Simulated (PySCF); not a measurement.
Run report: C$_{6}$H$_{12}$SSi$_{2}$, NMR shielding calculation

- system: C$_{6}$H$_{12}$SSi$_{2}$, SMILES C=C(C)[Si@H](C#C[SiH3])SC
- method: GIAO KT2/pcSseg-1 NMR shielding, non-relativistic, IEF-PCM chloroform (PySCF 2.14.0)

The geometry comes from this level: GFN2-xTB. Figures and captions count atoms from 1; the log counts them from 0 in places.

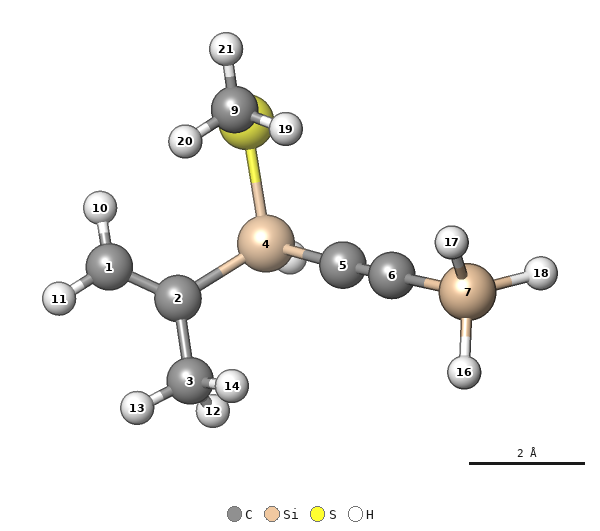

The structure as given in the input (ball-and-stick view, seen at a tilt; atoms are numbered from 1 in the order of the input).

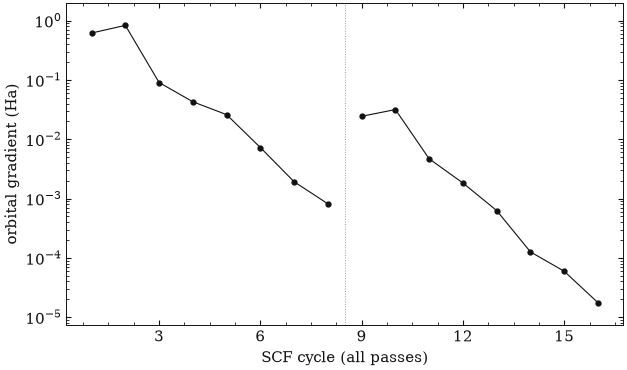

Convergence of the self-consistent field: orbital gradient against the SCF cycle. The dotted line marks the change from a coarse to the final integration grid. The first 8 cycles use a coarse grid, the final grid takes over at cycle 9, and the field converges after 16 cycles in all.

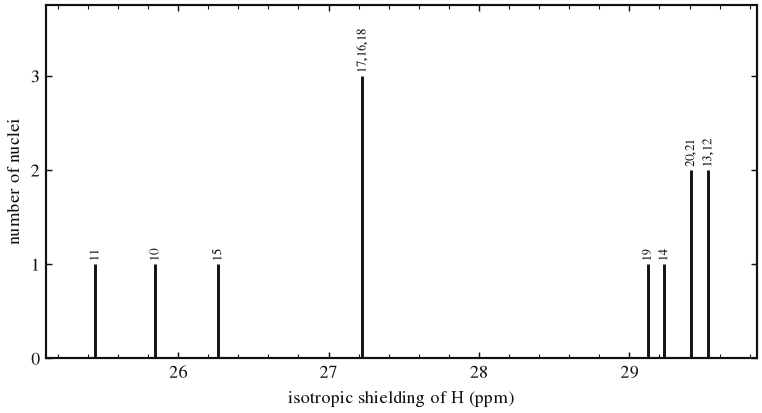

Isotropic shieldings of the hydrogen nuclei in this fixed geometry, labelled by atom number; shielding grows to the right, so chemical shift grows to the left. The least shielded is H11 (25.4 ppm), the most shielded H12 (29.5 ppm).

These pictures come from the run below.

The input:
```
{"job": {"xc": "KT2", "basis": "pcSseg-1", "solvent": "chloroform", "kind": "nmr", "pop": false}, "charge": 0, "multiplicity": 1}
C     -2.299697    -1.740023     0.567938
C     -1.042746    -1.651905     0.151037
C      0.031559    -2.543343     0.695616
Si    -0.499019    -0.421693    -1.180623
C      1.054249     0.405026    -0.602596
C      2.024204     1.004050    -0.191450
Si     3.519965     1.909039     0.418315
S     -1.977279     1.131065    -1.460564
C     -1.855596     1.975118     0.147673
H     -3.078304    -1.107616     0.172321
H     -2.606966    -2.453037     1.319067
H      0.452383    -3.148182    -0.106642
H     -0.356068    -3.204018     1.468447
H      0.841758    -1.945236     1.110564
H     -0.339517    -1.008704    -2.506230
H      4.373748     0.943128     1.114607
H      3.063324     2.955595     1.336896
H      4.204206     2.484428    -0.740424
H     -0.838741     2.327841     0.292553
H     -2.137258     1.291671     0.943052
H     -2.543124     2.813739     0.115167
```

The first line tells a small driver script what to run in PySCF; the rest is the geometry in Å.

Launch command:
```bash
OMP_NUM_THREADS=1 python <driver script> task.json out
```

What the program printed:
```
coarse grid: 18832 points
cycle   1  E = -1225.1460945082  dE =  5.858e-01  |g| = 6.168e-01  |ddm| = 4.279e+00
cycle   2  E = -1225.0548535186  dE =  9.124e-02  |g| = 8.307e-01  |ddm| = 1.580e+00
cycle   3  E = -1225.2509411260  dE = -1.961e-01  |g| = 9.040e-02  |ddm| = 1.028e+00
cycle   4  E = -1225.2528126360  dE = -1.872e-03  |g| = 4.283e-02  |ddm| = 1.657e-01
cycle   5  E = -1225.2531582184  dE = -3.456e-04  |g| = 2.596e-02  |ddm| = 5.416e-02
cycle   6  E = -1225.2533283982  dE = -1.702e-04  |g| = 7.246e-03  |ddm| = 2.389e-02
cycle   7  E = -1225.2533416753  dE = -1.328e-05  |g| = 1.920e-03  |ddm| = 8.075e-03
cycle   8  E = -1225.2533425967  dE = -9.214e-07  |g| = 8.156e-04  |ddm| = 2.507e-03
final grid: 167312 points
cycle   9  E = -1225.3300663856  dE = -2.142e-04  |g| = 2.437e-02  |ddm| = 8.191e-02
cycle  10  E = -1225.3299071630  dE =  1.592e-04  |g| = 3.163e-02  |ddm| = 5.740e-02
cycle  11  E = -1225.3301751097  dE = -2.679e-04  |g| = 4.681e-03  |ddm| = 4.142e-02
cycle  12  E = -1225.3301803927  dE = -5.283e-06  |g| = 1.829e-03  |ddm| = 6.158e-03
cycle  13  E = -1225.3301812090  dE = -8.163e-07  |g| = 6.275e-04  |ddm| = 1.725e-03
cycle  14  E = -1225.3301813105  dE = -1.015e-07  |g| = 1.262e-04  |ddm| = 5.949e-04
cycle  15  E = -1225.3301813139  dE = -3.370e-09  |g| = 5.950e-05  |ddm| = 1.457e-04
cycle  16  E = -1225.3301813148  dE = -9.049e-10  |g| = 1.758e-05  |ddm| = 6.191e-05
converged SCF energy = -1225.3301813148

GIAO shielding tensors (ppm)
atom      isotropic    diamagn.    paramagn.     s11        s22        s33       span
  0 C       59.177     252.704    -193.528    -42.334     68.591    151.274    193.608
  1 C       49.209     265.317    -216.108    -50.188     34.355    163.459    213.647
  2 C      159.224     249.057     -89.833    145.385    147.540    184.747     39.362
  3 Si     395.953     887.660    -491.707    331.835    412.397    443.626    111.791
  4 C       78.580     266.959    -188.379    -17.945     -5.732    259.416    277.361
  5 C       80.477     263.839    -183.362     -9.276      0.883    249.823    259.099
  6 Si     460.540     886.181    -425.641    452.588    455.036    473.995     21.407
  7 S      674.233    1061.834    -387.601    613.830    631.739    777.128    163.298
  8 C      171.780     253.913     -82.132    161.495    163.572    190.274     28.780
  9 H       25.848      32.622      -6.775     22.720     24.522     30.301      7.581
 10 H       25.448      30.350      -4.902     22.685     25.004     28.655      5.970
 11 H       29.528      28.784       0.743     25.842     27.732     35.009      9.166
 12 H       29.519      29.856      -0.337     25.744     27.975     34.839      9.095
 13 H       29.230      32.906      -3.676     24.238     29.900     33.552      9.314
 14 H       26.266      29.354      -3.088     23.191     23.833     31.773      8.582
 15 H       27.220      29.157      -1.937     23.504     25.891     32.265      8.761
 16 H       27.211      29.553      -2.342     23.451     26.198     31.985      8.534
 17 H       27.244      28.224      -0.980     23.627     25.626     32.478      8.851
 18 H       29.121      33.976      -4.855     23.072     28.359     35.934     12.862
 19 H       29.403      34.055      -4.652     23.592     28.749     35.868     12.276
 20 H       29.414      29.595      -0.181     23.737     26.429     38.075     14.338
```

Results in brief:

- outcome: converged
- total energy: −1225.330181 hartree
- HOMO: −5.83 eV
- LUMO: −1.77 eV
- dipole moment: 2.74 D
- isotropic shielding, C: 49.2 to 171.8 ppm
- isotropic shielding, Si: 396.0 to 460.5 ppm
- isotropic shielding, S: 674.2 ppm
- isotropic shielding, H: 25.4 to 29.5 ppm
- hardware: 1 CPU thread, shared host
- wall time: 36 s
- peak memory: 1.1 GiB

Hardware: one thread of Arm Neoverse V1. The machine was shared with other jobs.
